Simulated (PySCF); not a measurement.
## Electronic structure of C₅H₁₃FN₂Si₂ in real space

```xyz
23

C     3.4906   -1.0755   -0.1005
N     2.5087   -0.0411   -0.1512
C     1.3041   -0.3123   -0.3905
C     0.2624    0.7194   -0.4689
Si   -1.5141    0.1229   -0.5698
F    -2.4692    1.4273   -0.5318
N    -1.8664   -0.8607    0.7928
Si   -3.4254   -1.4145    1.3279
C     0.6325    1.9735   -1.2441
C     0.5528    2.0348    0.2315
H     3.0797   -2.0804   -0.2787
H     3.9701   -1.0477    0.8794
H     4.2559   -0.8602   -0.8484
H     0.9574   -1.3468   -0.5621
H    -1.8735   -0.5156   -1.8281
H    -1.0992   -1.0462    1.4168
H    -3.1311   -2.4758    2.2923
H    -4.1258   -1.9117    0.1458
H    -4.1823   -0.3304    1.9572
H     1.6114    1.9832   -1.6987
H    -0.1420    2.4475   -1.8283
H    -0.2788    2.5550    0.6824
H     1.4776    2.0821    0.7853
```

Geometry: GFN2-xTB.

Level of theory: PySCF, PBE0/pcSseg-1, SCF density, gas phase, non-relativistic.

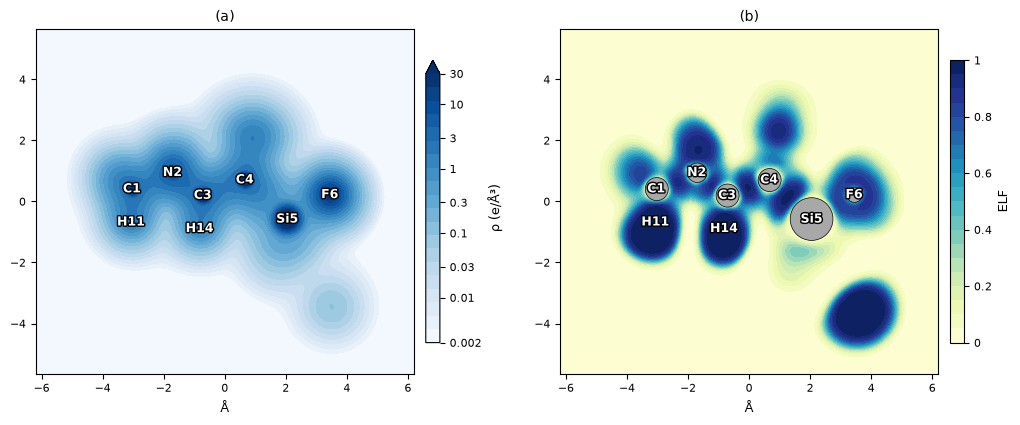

Figure 1. (a) total electron density; (b) electron localisation function on the plane of atoms C3, C4 and Si5. Grey discs cover the atomic cores in the ELF map.

Describe what can be read from this map.

Answer.
- Atoms in the plane: C, N, Si, F and H.
- C–N (1.26 Å): ρ at the midpoint is about 2.8 e/Å³; the ELF peaks at about 0.90 between the atoms: a multiple bond.
- C–C (1.47 Å): ρ at the midpoint is about 1.8 e/Å³; the ELF peaks at about 0.95 between the atoms (localised, covalent bonding).
- Si–F (1.62 Å): ρ is about 1.1 e/Å³ halfway; the ELF peaks at about 0.85 in the valence shell of F, 0.5 Å from its nucleus, and is about 0.50 at the midpoint.
- C–Si (1.88 Å): ρ is about 0.98 e/Å³ halfway; the ELF peaks at about 0.95 between the atoms (localised, covalent bonding).
- C–N (1.43 Å): the density is about 2 e/Å³ at the midpoint; the ELF peaks at about 0.95 between the atoms: a covalent bond.
- The ELF also peaks beside F6 and N2, away from the bonds: lone-pair regions.

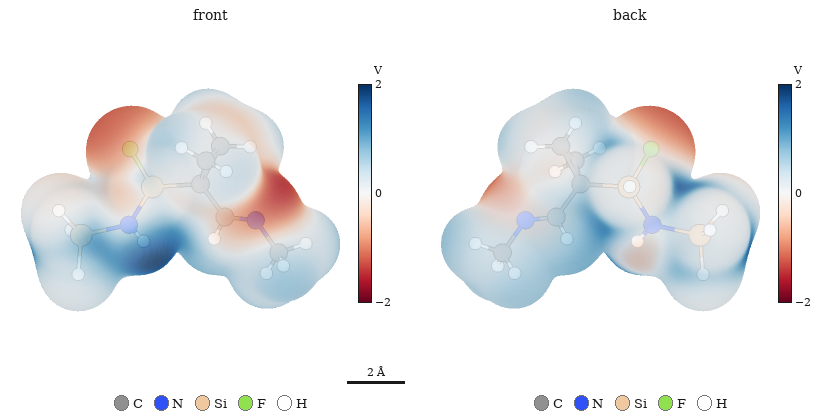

Figure 2. The molecular electrostatic potential painted on the density surface at 0.002 e/bohr³, seen from the front and from behind; red is negative and blue positive.

Which sites attract a positive test charge, and which a negative one?

Answer. A positive charge is drawn to the negative regions and a negative charge to the positive ones. The most negative region (about −1.5 V) lies over N2, the most positive (about +1.8 V) over H16. N2 is a likely acceptor of a hydrogen bond.

Run time: the PBE0/pcSseg-1 NMR shielding run behind this (23 atoms in its input) took 2.2 min (wall time) on one thread of Arm Neoverse N1, with a peak memory of 1.2 GiB. The host was shared with other jobs.
